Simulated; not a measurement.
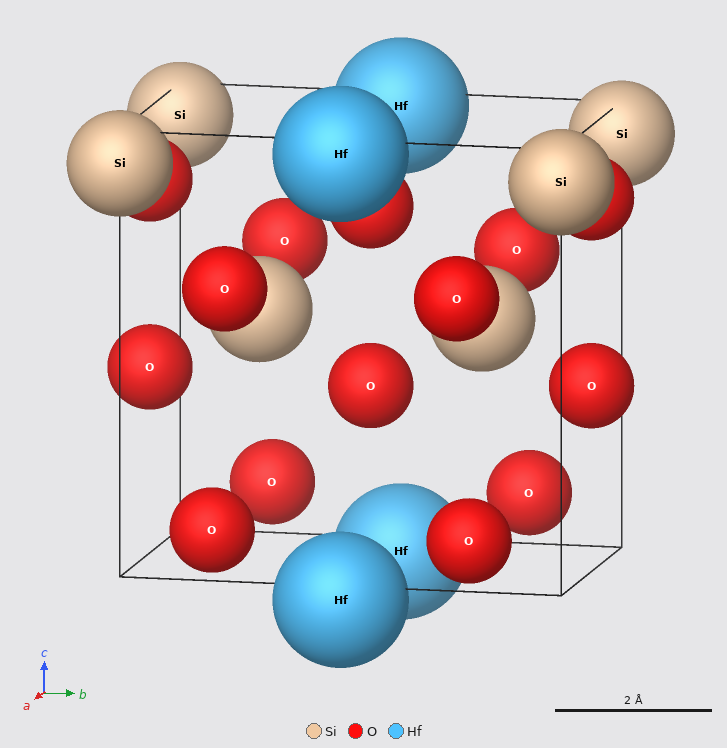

Spheres-only drawing of the structure, looking slightly off an axis. The frame is the conventional unit cell; atoms at its boundary are shown with their periodic copies.

HfSi3O8, space group Pmm2 (No. 25), a = 3.44 Å, b = 5.82 Å, c = 5.82 Å, α = 90.00°, β = 90.00°, γ = 90.00°.

Calculation details: difference of finished runs, DFT, HSE06, plane waves, PAW; an energy cutoff of 420 eV.

Question: Is it conducting or gapped at this level?

Answer: An insulator at this level, with a gap of 5.68 eV.

The initial geometry was a structure type filled with these elements by a generator (whether the compound takes this form wasn't checked). Earlier steps of the study may have refined or changed the cell and positions. An electronic-structure calculation with the program was run on it.
